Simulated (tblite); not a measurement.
## Frequency calculation of GaNH4

- system: GaNH4 (GaH2(NH2)), SMILES [H][Ga]([H])[NH2]
- method: GFN2-xTB, R-SCC, ALPB solvent furane (tblite 0.8.0)

The geometry was optimised with GFN2-xTB.

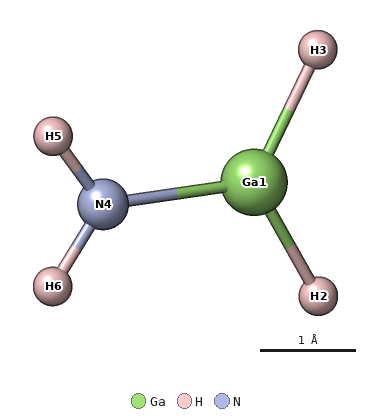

The input geometry (ball-and-stick view, seen at a tilt; atoms are numbered from 1 in the order of the input). Sticks mark near contacts.

Results in brief

```json
{"quantity": "outcome", "value": "converged"}
{"quantity": "total energy", "value": "−6.142883 hartree"}
{"quantity": "largest force", "value": "0.005 eV/Å"}
{"quantity": "zero-point energy", "value": "0.033596 hartree"}
{"quantity": "dipole moment", "value": "1.44 D"}
{"quantity": "wavenumbers, lowest and highest", "value": "254 and 3383 cm⁻¹"}
{"quantity": "hardware", "value": "1 thread of Arm Neoverse V1, 24 GiB of memory available, shared host"}
{"quantity": "wall time", "value": "1.4 s"}
{"quantity": "peak memory", "value": "0.12 GiB"}
```

The input (calc.py)
```python
import json
import numpy as np
from ase.io import read
from tblite.ase import TBLite
from ase.units import kcal, mol as mol_
from ase.units import Debye
from ase.vibrations import Vibrations
from ase.thermochemistry import IdealGasThermo

mol = read("start.xyz")
start = mol.get_positions()

mol.calc = TBLite(
    method="GFN2-xTB",
    accuracy=0.01,
    solvation=("alpb", "furane"),
    verbosity=0,
)
print(f"E: {mol.get_potential_energy() / (kcal / mol_):.6f} kcal/mol")
print(f"Dipole: {np.linalg.norm(mol.get_dipole_moment()) / Debye:.4f} D")
print("Charges:", np.round(mol.get_charges(), 4))
vib = Vibrations(mol, delta=0.005, nfree=4)
vib.run()
vib.summary()
nvib = 3 * len(mol) - 6
keep = np.sort(np.argsort(np.abs(vib.get_energies()))[-nvib:])  # drop translations and rotations, keep imaginary modes
hnu = vib.get_energies()[keep]
thermo = IdealGasThermo(vib_energies=hnu, potentialenergy=mol.get_potential_energy(), atoms=mol, geometry="nonlinear",
                        symmetrynumber=2, spin=0.0, ignore_imag_modes=True)
G = thermo.get_gibbs_energy(temperature=700.0, pressure=100000.0)
H, S = thermo.get_enthalpy(700.0, verbose=False), thermo.get_entropy(700.0, 100000.0, verbose=False)
json.dump(dict(energy=mol.get_potential_energy(), forces=mol.get_forces().tolist(), dipole=mol.get_dipole_moment().tolist(), charges=mol.get_charges().tolist(),
               symbols=mol.get_chemical_symbols(), start=start.tolist(), final=mol.positions.tolist(), hnu=[[e.real, e.imag] for e in hnu], G=G, H=H, S=S, zpe=thermo.get_ZPE_correction()), open("results.json", "w"))
```

File start.xyz
```
6

Ga     0.422357     0.731073     0.008137
H      1.890740     0.760204     0.499687
H     -0.285636     2.021926    -0.472340
N     -0.478581    -0.827625    -0.004604
H     -1.438755    -0.955214    -0.307444
H     -0.110124    -1.730365     0.276563
```

Launch command:
```bash
python calc.py
```

Log
```
E: -3854.717080 kcal/mol
Dipole: 1.4395 D
Charges: [ 0.0957 -0.0572 -0.0574 -0.3723  0.1957  0.1956]
---------------------
  #    meV     cm^-1
---------------------
  0    8.6i     69.3i
  1    4.2i     34.2i
  2    0.0i      0.0i
  3    0.0i      0.0i
  4    0.0       0.0
  5    0.8       6.7
  6   31.4     253.6
  7   33.3     268.3
  8   37.6     303.2
  9   55.9     450.8
 10   69.5     560.4
 11   77.3     623.7
 12   85.4     689.0
 13  178.6    1440.8
 14  211.6    1706.6
 15  211.7    1707.4
 16  416.5    3359.6
 17  419.5    3383.4
---------------------
Zero-point energy: 0.915 eV
Enthalpy components at T = 700.00 K:
===============================
Enthalpy components at T = 700.00 K:
===============================
E_pot               -167.156 eV
E_ZPE                  0.914 eV
Cv_trans (0->T)        0.090 eV
Cv_rot (0->T)          0.090 eV
Cv_vib (0->T)          0.284 eV
-------------------------------
U                   -165.777 eV
===============================
(C_v -> C_p)           0.060 eV
-------------------------------
H                   -165.717 eV
===============================

Entropy components at T = 700.00 K and P = 100000.0 Pa:
=================================================
{"":15s}{"S":13s}     {"T*S:13s}
S_trans (1 bar)    0.0018905 eV/K        1.323 eV
S_rot              0.0009625 eV/K        0.674 eV
S_elec             0.0000000 eV/K        0.000 eV
S_vib              0.0007617 eV/K        0.533 eV
S (1 bar -> P)    -0.0000000 eV/K       -0.000 eV
-------------------------------------------------
S                  0.0036146 eV/K        2.530 eV
=================================================

Free energy components at T = 700.00 K and P = 100000.0 Pa:
=======================
    H       -165.717 eV
 -T*S         -2.530 eV
-----------------------
    G       -168.247 eV
=======================
```

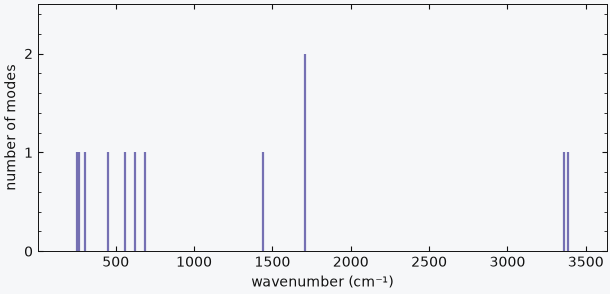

Harmonic vibrational wavenumbers from the force constants; neighbouring modes closer than 14 cm⁻¹ are counted in one stick. 12 modes from 254 to 3383 cm⁻¹, none imaginary.

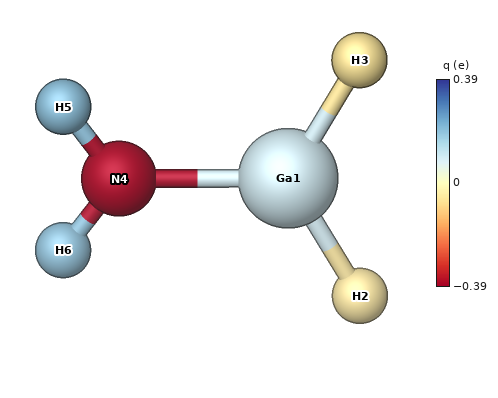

Mulliken charges, as the colour of each atom (ball-and-stick view, seen at a tilt; atoms are numbered from 1 in the order of the input). By element: Ga +0.10, H −0.06 to +0.20 and N −0.37 e.
